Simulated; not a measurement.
# Glassy nearly rigid 77ZrO2-23SiO2 (mol %) at 1800 K (90 atoms): from LDA to hybrid functionals, part 3 of 4

Aim: see how levels and forces of glassy nearly rigid 77ZrO2-23SiO2 (mol %) at 1800 K (90 atoms) change from semilocal to hybrid functionals, and at what cost.

Kohn-Sham DFT, PBE, PAW (set soft_2), plane waves.

The cell: 23 Zr, 7 Si and 60 O. The starting topology of bonds comes from the classical model. The Brillouin zone is sampled at Γ only, in a cell whose shortest periodic width is 11 Å.

So far. Step 5 (Functional LDA): Forces differ from the reference by 134 meV/Å r.m.s., 7.1 % of their size; the pressure by -8.8 GPa and the gap by -0.062 eV. Step 6 (Functional PBE0): Forces differ from the reference by 177 meV/Å r.m.s., 9.4 % of their size; the pressure by -5.2 GPa and the gap by +2.2 eV. It took 8 min and 21 cycles; the reference's time can't be set against it, since the two runs asked for unlike analyses.

### 7. Functional PBEsol

PBEsol restores the gradient expansion of exchange for slowly varying densities and usually gives shorter bonds in solids than PBE.

This step: Kohn-Sham DFT, PBEsol, PAW (set soft_2), plane waves.

input.yaml reads:

```yaml
crystal:
  lattice:
    - [10.716, 0.0, 0.0]
    - [0.0, 10.716, 0.0]
    - [0.0, 0.0, 10.716]
  atoms:
    [... the 90 atom lines of step 2 ...]
kpoints:
  mp_grid: { grid: [1, 1, 1] }
hamiltonian:
  xc: pbesol
scf:
  occupations: { method: fermi_dirac, width: 0.155 }
output:
  forces: true
  stress: true
  populations: true
  dos:
    method: { smearing: { sigma: 0.08 } }
    de: 0.1
    projected: { site_lists: { O: [O], Si: [Si], Zr: [Zr] } }
  eigenvalues: true
```

Run with:

```sh
$ dft run input.yaml --threads 4 --pin off --max-ram 8192MiB --backend cpu --events-out ev --progress --plain --runs-dir out
```

Numbers of over 12 decimals in the logs are rounded to 6 here.

The program printed:

```text
[...]
Crystal: 90 atoms, lattice volume = 1230.547 Å³
Basis set: ecut = 420 eV, 23871 PW (Γ), exchange–correlation on 144×144×144 points (8 copies of the dense FFT grid, shifted against one another)
Bands: 430, of which v1, the nominal top of the filled ones, is band 332 counted from 1 (331 counted from 0)
Symmetry: 1 space group operations
[...]
k-points: 1
[...]
SCF iter   1: F=—  HF=-133074.189376 eV  |F-HF|=—  |Δ(HF+E_count)|=         —  Δρ=1.50e-2  dr2=2.40e0  ethr=1.77e-3  ⟨swp⟩=6.0  Hψ=1750  notcnv=0
[...]
SCF iter  11: F=—  HF=-133073.652214 eV  |F-HF|=—  |Δ(HF+E_count)|=   6.20e-7  Δρ=4.45e-6  dr2=3.14e-7  ethr=1.12e-10  ⟨swp⟩=2.0  Hψ=661  notcnv=0  defer=7
SCF iter  12: F=-133073.652214 eV  HF=-133073.652214 eV  |F-HF|=2.79e-8  |Δ(HF+E_count)|=   2.63e-7  Δρ=1.95e-6  dr2=5.73e-8  ethr=1.51e-11  ⟨swp⟩=9.0  Hψ=1614  notcnv=0
SCF 1 converged in 12 iterations: F = -133073.652214 eV  dr2 = 5.73e-8
[...]
SCF converged after 12 iterations
Free energy (F): -133073.652214 eV
[...]
Internal energy: -133073.648196 eV  (E = F + TS)
E sigma→0 (E₀):  -133073.650205 eV
Entropy (-TS):   -0.004018 eV (-0.045 meV/atom)
Fermi energy:    8.645387 eV
[...]
Σ components = -133073.652214   (vs F -133073.652214, Δ=0.00e0)
--- Forces (eV/Å), atoms counted from 1 ---
  atom   1  Zr    -0.37462742     2.13371495    -2.23930291
  atom   2  Zr    -0.04528263     1.25724697     1.98207002
  atom   3  Zr     0.33618182    -1.92187721     0.80612844
  atom   4  Zr     2.79089798     0.70685639    -0.78856698
[...]
atom  90  O     -1.55814562    -0.03089398     1.28237763
  max |Σ_I F_I| component: 1.06e-4 eV/Å
--- Stress (GPa, compression-positive) ---
       -6.555063       2.042668       3.333369
        2.042669      -6.158366      -0.587674
        3.333368      -0.587674      -6.469598
  P = ⅓ Tr σ = -6.3943 GPa (-63.943 kbar)
--- Band table (eV) ---
[...]
--- Löwdin populations: 90 sites ---
  site symbol       q [e]
     0     Zr     10.6099
     1     Zr     10.4489
     2     Zr     10.4818
[...]
89      O      6.6163
  spilling = 0.006258 (of n_electrons = 664.000000)
```

It took 27 s on 4 threads of Arm Neoverse V2, shared host; peak memory 1.7 GiB.

Forces differ from the reference by 66 meV/Å r.m.s., 3.5 % of their size; the pressure by -4.6 GPa and the gap by -0.029 eV.

### 8. Functional B3LYP

B3LYP mixes in a fifth of exact exchange at all ranges, with LYP correlation.

This step: Kohn-Sham DFT, B3LYP, PAW (set soft_2), plane waves.

Edit input.yaml of step 7 so:

```diff
@@ -10,3 +10,3 @@
 hamiltonian:
-  xc: pbesol
+  xc: b3lyp
 scf:
```

The program printed:

```text
[...]
Crystal: 90 atoms, lattice volume = 1230.547 Å³
Basis set: ecut = 420 eV, 23871 PW (Γ), exchange–correlation on 144×144×144 points (8 copies of the dense FFT grid, shifted against one another)
Bands: 430, of which v1, the nominal top of the filled ones, is band 332 counted from 1 (331 counted from 0)
Symmetry: 1 space group operations
[...]
k-points: 1
[...]
SCF iter   1: F=—  HF=-135209.828806 eV  |F-HF|=—  |Δ(HF+E_count)|=         —  Δρ=1.91e-2  dr2=3.47e0  ethr=1.77e-3  ⟨swp⟩=6.0  Hψ=1934  notcnv=0
[...]
SCF iter   5: F=—  HF=-135209.014464 eV  |F-HF|=—  |Δ(HF+E_count)|=   3.53e-4  Δρ=6.28e-4  dr2=2.17e-3  ethr=2.56e-6  ⟨swp⟩=3.0  Hψ=858  notcnv=0
SCF iter   6: F=-135209.015295 eV  HF=-135209.015292 eV  |F-HF|=3.34e-6  |Δ(HF+E_count)|=   8.28e-4  Δρ=2.67e-4  dr2=4.95e-4  ethr=3.27e-7  ⟨swp⟩=3.0  Hψ=940  notcnv=0
SCF 1 stopped early in 6 iterations: F = -135209.015295 eV  dr2 = 4.95e-4
[...]
Frozen-core exchange: fock
SCF iter   1: F=—  HF=-135271.210088 eV  |F-HF|=—  |Δ(HF+E_count)|=         —  Δρ=1.17e-2  dr2=3.08e0  ethr=7.45e-7  ⟨swp⟩=9.0  Hψ=2158  notcnv=0
[...]
SCF iter   7: F=—  HF=-135270.552792 eV  |F-HF|=—  |Δ(HF+E_count)|=   1.23e-3  Δρ=1.68e-4  dr2=3.41e-4  ethr=7.45e-7  ⟨swp⟩=3.0  Hψ=848  notcnv=0
SCF iter   8: F=-135270.552675 eV  HF=-135270.552742 eV  |F-HF|=6.64e-5  |Δ(HF+E_count)|=   5.08e-5  Δρ=7.61e-5  dr2=1.10e-4  ethr=4.64e-8  ⟨swp⟩=4.0  Hψ=1066  notcnv=0
SCF 2 stopped early in 8 iterations: F = -135270.552675 eV  dr2 = 1.10e-4
[...]
hybrid outer 1: dexx = +2.978e-1 eV, tail = 3.33e-4 eV
Frozen-core exchange: fock
SCF iter   1: F=—  HF=-135270.551417 eV  |F-HF|=—  |Δ(HF+E_count)|=         —  Δρ=8.67e-5  dr2=8.28e-5  ethr=2.51e-7  ⟨swp⟩=12.0  Hψ=1190  notcnv=0
[...]
SCF iter   6: F=—  HF=-135270.551411 eV  |F-HF|=—  |Δ(HF+E_count)|=   1.71e-7  Δρ=3.13e-6  dr2=9.26e-8  ethr=1.79e-11  ⟨swp⟩=8.0  Hψ=1214  notcnv=0  defer=10
SCF iter   7: F=-135270.551411 eV  HF=-135270.551411 eV  |F-HF|=2.65e-9  |Δ(HF+E_count)|=   1.60e-8  Δρ=6.75e-7  dr2=4.87e-9  ethr=1.33e-11  ⟨swp⟩=6.0  Hψ=883  notcnv=0  defer=2
SCF 3 converged in 7 iterations: F = -135270.551411 eV  dr2 = 4.87e-9
[...]
Free energy (F): -135270.551411 eV
Frozen-core exchange: fock
[...]
Internal energy: -135270.551393 eV  (E = F + TS)
E sigma→0 (E₀):  -135270.551402 eV
Entropy (-TS):   -0.000018 eV (-0.000 meV/atom)
Fermi energy:    8.682417 eV
[...]
Σ components = -135270.551411   (vs F -135270.551411, Δ=-2.91e-11)
--- Forces (eV/Å), atoms counted from 1 ---
  atom   1  Zr    -0.51458877     2.24427873    -2.44123297
  atom   2  Zr    -0.02021557     1.44125281     2.23693068
  atom   3  Zr     0.35528920    -2.11959987     0.71971111
  atom   4  Zr     3.10384173     0.70903313    -0.84314153
[...]
atom  90  O     -1.67055584     0.01665115     1.34408977
  max |Σ_I F_I| component: 1.79e-4 eV/Å
--- Stress (GPa, compression-positive) ---
       -3.085227       2.269114       3.630761
        2.269113      -2.840657      -0.744198
        3.630763      -0.744198      -3.258898
  P = ⅓ Tr σ = -3.0616 GPa (-30.616 kbar)
--- Band table (eV) ---
[...]
--- Löwdin populations: 90 sites ---
  site symbol       q [e]
     0     Zr     10.4242
     1     Zr     10.2579
     2     Zr     10.2912
[...]
89      O      6.7080
  spilling = 0.006338 (of n_electrons = 664.000000)
```

Elapsed: 7.2 min, on 4 threads; peak memory 4.5 GiB.

Forces differ from the reference by 173 meV/Å r.m.s., 9.2 % of their size; the pressure by -1.2 GPa and the gap by +1.8 eV. It took 7.2 min and 21 cycles; the reference's time can't be set against it, since the two runs asked for unlike analyses.

### 9. Other settings

Changed here: scf.algorithm = "direct_min", scf.occupations.method = "tetrahedron" and scf.occupations.width removed.

This step: Kohn-Sham DFT, PBE, PAW (set soft_2), plane waves.

input.yaml, the sections that differ from step 8:

```yaml
hamiltonian:
  xc: pbe
scf:
  occupations: { method: tetrahedron }
  algorithm: direct_min
output:
  forces: true
  stress: true
  populations: intrinsic
  dos:
    method: { smearing: { sigma: 0.1 } }
    de: 0.1
    projected: { site_lists: { O: [O], Si: [Si], Zr: [Zr] } }
  eigenvalues: true
# crystal, kpoints: as in step 8
```

The program printed:

```text
Warning: scf.occupations.method: one k-point leaves the tetrahedra no width, so the bands are filled by fermi_dirac at 0.0002 eV. In a gap the Fermi level, from which typed energy windows count, stands in the middle, and a product that sums over its own mesh keeps the tetrahedra and counts from the valence top. [...]
[...]
Crystal: 90 atoms, lattice volume = 1230.547 Å³
Basis set: ecut = 420 eV, 23871 PW (Γ), exchange–correlation on 144×144×144 points (8 copies of the dense FFT grid, shifted against one another)
Bands: 422, of which v1, the nominal top of the filled ones, is band 332 counted from 1 (331 counted from 0)
Symmetry: 1 space group operations
[...]
k-points: 1
[...]
SCF iter   1: F=—  HF=-134839.341707 eV  |F-HF|=—  |Δ(HF+E_count)|=         —  Δρ=4.37e-3  dr2=2.49e-1  ethr=1.77e-3  ⟨swp⟩=6.0  Hψ=1914  notcnv=0
[...]
SCF iter   3: F=—  HF=-134839.336236 eV  |F-HF|=—  |Δ(HF+E_count)|=   5.09e-2  Δρ=1.10e-3  dr2=1.77e-2  ethr=2.03e-6  ⟨swp⟩=14.0  Hψ=2206  notcnv=0  defer=5
eigensolver tolerance schedule calibrated: the retry pair's looser diagonalisation under-reported the residual by θ = 0.24 (0.19/decade); ethr = c·dr2/N_el runs at the constant in force after the calibration composes with the one it found (an armed cap, an earlier calibration), c = 2.7e-2
SCF iter   4: F=—  HF=-134839.332361 eV  |F-HF|=—  |Δ(HF+E_count)|=   3.87e-3  Δρ=3.31e-4  dr2=2.08e-3  ethr=7.26e-7  ⟨swp⟩=12.0  Hψ=1320  notcnv=0  defer=8
[...]
SCF iter   9: F=-134839.331861 eV  HF=-134839.331862 eV  |F-HF|=2.50e-8  |Δ(HF+E_count)|=   7.91e-8  Δρ=1.10e-6  dr2=2.73e-8  ethr=1.54e-11  ⟨swp⟩=6.0  Hψ=966  notcnv=0  defer=8
SCF 1 converged in 9 iterations: F = -134839.331861 eV  dr2 = 2.73e-8
[...]
SCF converged after 9 iterations
[...]
Free energy (F): -134839.331861 eV
[...]
Internal energy: -134839.331861 eV  (E = F + TS)
E sigma→0 (E₀):  -134839.331861 eV
Fermi energy:    8.819848 eV
[...]
Σ components = -134839.331861   (vs F -134839.331861, Δ=0.00e0)
--- Forces (eV/Å), atoms counted from 1 ---
  atom   1  Zr    -0.39763463     2.13996753    -2.18922238
  atom   2  Zr    -0.00126989     1.28023476     2.02722576
  atom   3  Zr     0.26221559    -1.95729778     0.75680165
  atom   4  Zr     2.85877245     0.77373505    -0.79846186
[...]
atom  90  O     -1.54820030     0.09987621     1.22153044
  max |Σ_I F_I| component: 1.31e-4 eV/Å
--- Stress (GPa, compression-positive) ---
       -1.942483       2.085426       3.383654
        2.085427      -1.618458      -0.599540
        3.383653      -0.599540      -1.876170
  P = ⅓ Tr σ = -1.8124 GPa (-18.124 kbar)
--- Band table (eV) ---
[...]
--- intrinsic populations: 90 sites ---
  site symbol       q [e]
     0     Zr     10.5880
     1     Zr     10.4307
     2     Zr     10.4648
[...]
89      O      6.6767
  spilling = 0.000000 (of n_electrons = 664.000000)
```

Elapsed: 1.9 min, on 4 threads; peak memory 2 GiB; 7.3 min of CPU time.

Notices of the run: tetrahedra set aside.

The program set the tetrahedra aside and kept another filling, so they aren't tested. Forces differ from the reference by 0.27 meV/Å r.m.s., 0.014 % of their size. It took 1.9 min and 9 cycles; the reference's time can't be set against it, since the two runs asked for unlike analyses.

### 10. What each setting buys

Each row is set against the plane-wave reference (Kohn-Sham DFT, PBE, PAW (set soft_2), plane waves; r.m.s. force component 1.89 eV/Å). Energies are set beside the reference only for runs with its functional, potentials and electron count. Times are for 4 threads of Arm Neoverse V2, shared host. The reference's time includes grids, which some other runs skip.

```tsv
run	Δ force, r.m.s. (meV/Å)	share of r.m.s. force (%)	Δ energy (meV/atom)	Δ pressure (GPa)	Δ gap (eV)	cycles	time	host memory (GiB)
reference	-	-	-	-	-	11	26 s	1.7
functional HSE06	176	9.30	-	-5.22	1.47	20	7 min	4.5
functional r2SCAN (500 eV)	126	6.68	-	-3.70	0.410	11	56 s	3.5
functional LDA	134	7.10	-	-8.76	-0.0617	12	25 s	1.6
functional PBE0	177	9.36	-	-5.25	2.24	21	8 min	4.6
functional PBEsol	66.3	3.51	-	-4.58	-0.0287	12	27 s	1.7
functional B3LYP	173	9.17	-	-1.25	1.79	21	7.2 min	4.5
scf.algorithm = "direct_min", scf.occupations.method = "tetrahedron" and scf.occupations.width removed	0.267	0.0141	0.004	-6.0e-4	-7.0e-4	9	1.9 min	2.0
```

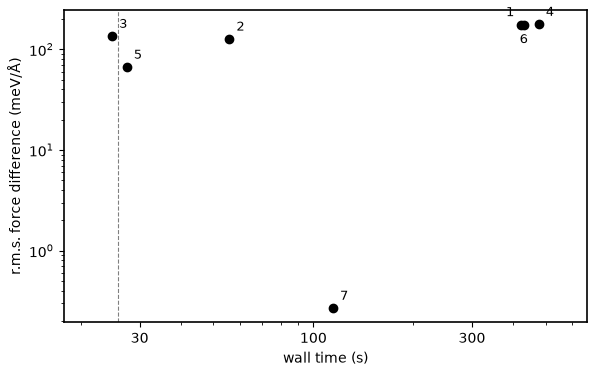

Force difference from the reference against wall time; the dashed line marks the reference's time. Points: 1 functional HSE06; 2 functional r2SCAN (500 eV); 3 functional LDA; 4 functional PBE0; 5 functional PBEsol; 6 functional B3LYP; 7 scf.algorithm = "direct_min", scf.occupations.method = "tetrahedron" and scf.occupations.width removed.

### 11. What the reference run shows

The comparisons rest on this run, so its electronic structure is set out here.

Neighbours are counted within 2.82 Å (O-Zr), 2.16 Å (O-Si).

Length of the force by element and coordination:

```tsv
element	coordination	atoms	mean length of the force (eV/Å)	spread	least	most
O	all	60	2.16	1.66	0.315	7.36
O	2	15	2.80	1.75	0.356	6.86
O	3	41	1.94	1.65	0.315	7.36
O	4	4	2.11	0.389	1.70	2.74
Si	all	7	6.49	2.16	3.09	10.1
Zr	all	23	2.76	0.847	1.03	4.47
Zr	5	2	3.82	0.649	3.17	4.47
Zr	6	17	2.79	0.734	1.03	4.39
Zr	7	3	2.29	0.835	1.22	3.25
Zr	8	1	1.53	0	1.53	1.53
```

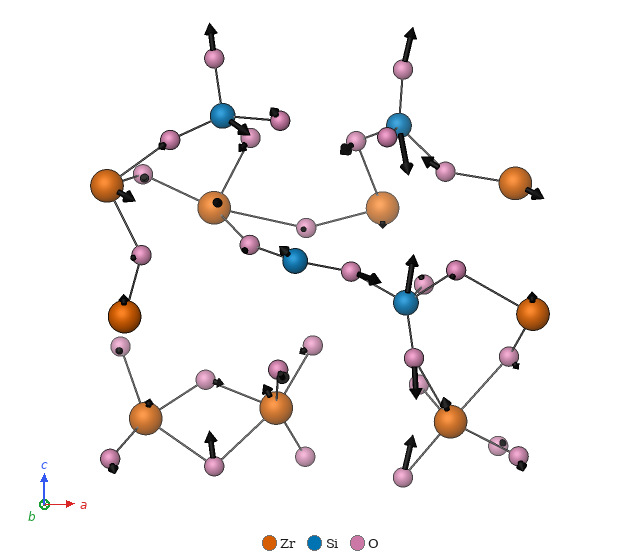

Forces as arrows; the longest in the cell is 10.1 eV/Å. Drawn is a slice 4 Å thick, seen along the normal of the ac plane.

Löwdin charges by element and coordination (they lack the spilled electrons, 0.045 e an atom on average):

```tsv
element	coordination	atoms	mean charge (e)	spread	least	most
O	all	60	-0.699	0.0533	-0.789	-0.607
O	2	15	-0.709	0.0621	-0.787	-0.616
O	3	41	-0.696	0.0493	-0.789	-0.607
O	4	4	-0.698	0.0532	-0.769	-0.642
Si	all	7	1.67	0.0301	1.60	1.71
Zr	all	23	1.49	0.0536	1.37	1.58
Zr	5	2	1.51	0.0251	1.49	1.54
Zr	6	17	1.49	0.0607	1.37	1.58
Zr	7	3	1.50	0.006	1.50	1.51
Zr	8	1	1.51	0	1.51	1.51
```

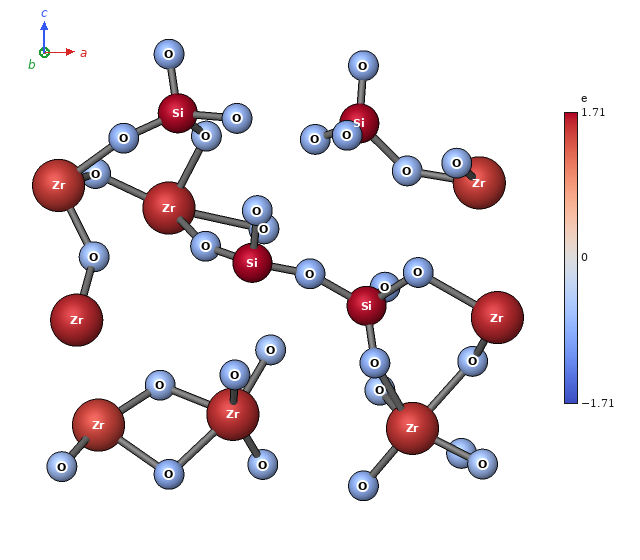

Atoms coloured by Löwdin charge. Drawn is a slice 4 Å thick, seen along the normal of the ac plane.

Density of states as counts of states in windows of 1 eV (from the Fermi level), total and the larger projections:

```tsv
from (eV)	to (eV)	total	O p	Zr d
-10	-9	3.6	2.4	0.2
-9	-8	8.4	5.5	0.6
-8	-7	13.4	9.7	1.5
-7	-6	40.3	29.2	6.4
-6	-5	62.2	46.7	11.5
-5	-4	73.5	59.6	10.0
-4	-3	72.9	63.1	6.6
-3	-2	63.2	57.3	3.9
-2	-1	22.5	20.8	1.1
-1	1	0.0	0.0	0.0
1	2	29.6	3.4	24.3
2	3	55.6	7.1	44.1
3	4	51.2	8.4	36.7
4	5	40.7	6.7	25.8
```

The curve was stored every 0.100 eV, coarse against its broadening of 0.08 eV, so these counts are rough.

Between -26 and -10 eV lie 120 more states.

The stored curve holds about 480 of the 664 electrons; the rest, give or take the few that broadening carries across the Fermi level, lie in deeper levels below its range.

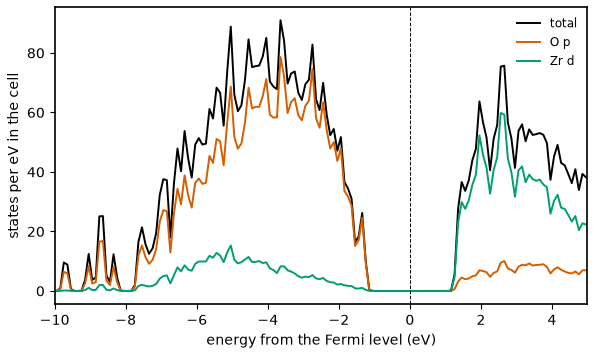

Total and projected density of states, with the broadening of the input.

The levels nearest the highest filled one (over half full), pooled over k-points and spins:

```tsv
level less the highest filled one (eV)	occupation
-0.401	2
-0.338	2
-0.289	2
-0.144	2
-0.0309	2
0	2
2.67	0
2.71	0
2.78	0
2.81	0
2.90	0
2.92	0
```

(Continued in part 4 of 4.)

[Logs are printed without paths, hosts, clocks, repeated set-up lines and the standing remarks that a program may print on its own settings, such as how far it seeks lower states.]

[Hosts, paths, dates, database ids (printed as entryN), source tags and the programs' standing remarks are cut or masked in the printed files.]
